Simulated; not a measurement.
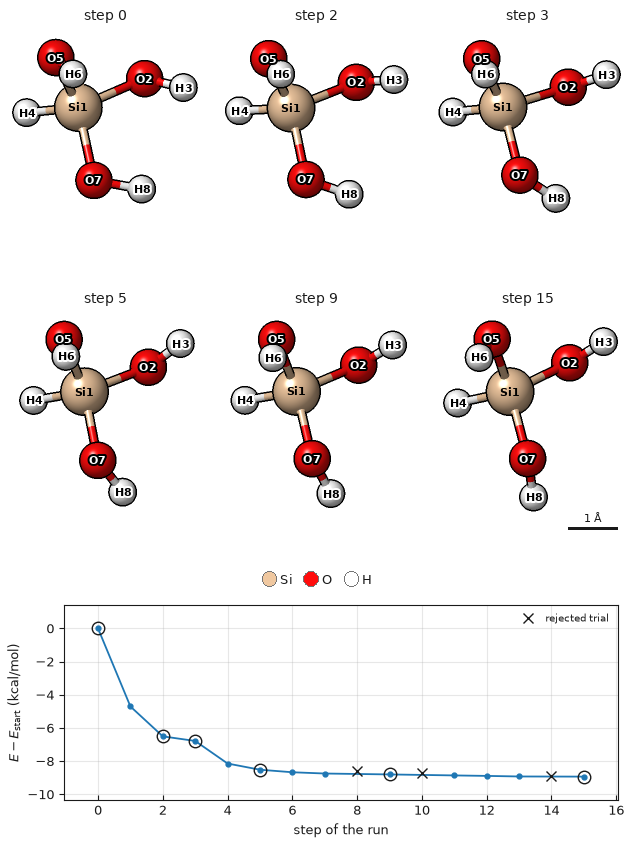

Frames of a relaxation of SiH$_{4}$O$_{3}$, marked on the history of the run. The picture is a ball-and-stick view, seen from a free direction.

The run prepares the start of a later molecular dynamics calculation, from a guessed geometry.

Level of theory: RKS PBE0-D4/def2-SVP.

Input file:
```yaml
crystal:
  periodic: [false, false, false]
  atoms:
    - { symbol: Si, position_ang: [0.0, 0.0, 0.0] }
    - { symbol: O, position_ang: [0.0, 0.0, 1.68] }
    - { symbol: H, position_ang: [-0.9095, -0.2814, 2.0171] }
    - { symbol: H, position_ang: [1.3768, 0.0, -0.4862] }
    - { symbol: O, position_ang: [-0.7913, 1.3709, -0.5594] }
    - { symbol: H, position_ang: [-1.7491, 1.1401, -0.7818] }
    - { symbol: O, position_ang: [-0.7913, -1.3709, -0.5594] }
    - { symbol: H, position_ang: [-1.2459, -1.8365, 0.2129] }
basis:
  gaussian: { orbitals: def2-SVP }
hamiltonian:
  xc: pbe0
  dispersion: d4
relax:
  f_tol: 0.02
  max_steps: 40
```

Command:
```bash
dft run input.yaml --threads 1 --pin off --max-ram 2048MiB --backend cpu --events-out ev --progress --plain --runs-dir out
```

Describe the path.

Answer. H8 moves most after the best rigid fit: 0.84 Å. Largest moves by element: H 0.84 Å, O 0.37 Å, Si 0.22 Å. Among the contacts that change: O2–H3 1.010 → 0.963 Å, Si1–O2 1.680 → 1.649 Å, Si1–H4 1.460 → 1.481 Å, Si1–O7 1.679 → 1.659 Å. Among the angles between lasting bonds that change: Si1–O7–H8 109.5° → 117.5°, Si1–O2–H3 109.5° → 116.0°, Si1–O5–H6 109.5° → 115.2°. Among other motions, groups turn about Si1–O7 by about 80°, Si1–O5 by about 45°, Si1–O2 by about 35°. After 12 accepted moves (15 points after the start) the energy has fallen by 8.93 kcal/mol. The largest force component goes from 2 to 0.018 eV/Å. The line search rejected the trial steps at points 8, 10, 14 of the run, counted from 0. Cost: 47 s on 1 thread of Arm Neoverse V1, with other jobs on the host, peak memory 0.15 GiB. From step 0 to 2: H3 moves most (0.17 Å), energy −6.50 kcal/mol. From step 2 to 3: H8 moves most (0.17 Å), energy −0.28 kcal/mol. From step 3 to 5: H8 moves most (0.33 Å), energy −1.73 kcal/mol. From step 5 to 9: H6 moves most (0.09 Å), energy −0.28 kcal/mol. From step 9 to 15: H8 moves most (0.18 Å), energy −0.13 kcal/mol.

```tsv
step	E − E(0), kcal/mol	largest force component, eV/Å	note
0	0.00	1.9646	
1	-4.70	1.0135	
2	-6.50	0.2644	
3	-6.78	0.7786	
4	-8.14	0.4532	
5	-8.51	0.1975	
6	-8.67	0.1040	
7	-8.74	0.0553	
8	-8.60	0.8200	rejected
9	-8.80	0.0318	
10	-8.69	0.7418	rejected
11	-8.86	0.0410	
12	-8.89	0.2111	
13	-8.92	0.0756	
14	-8.88	0.1954	rejected
15	-8.93	0.0183
```
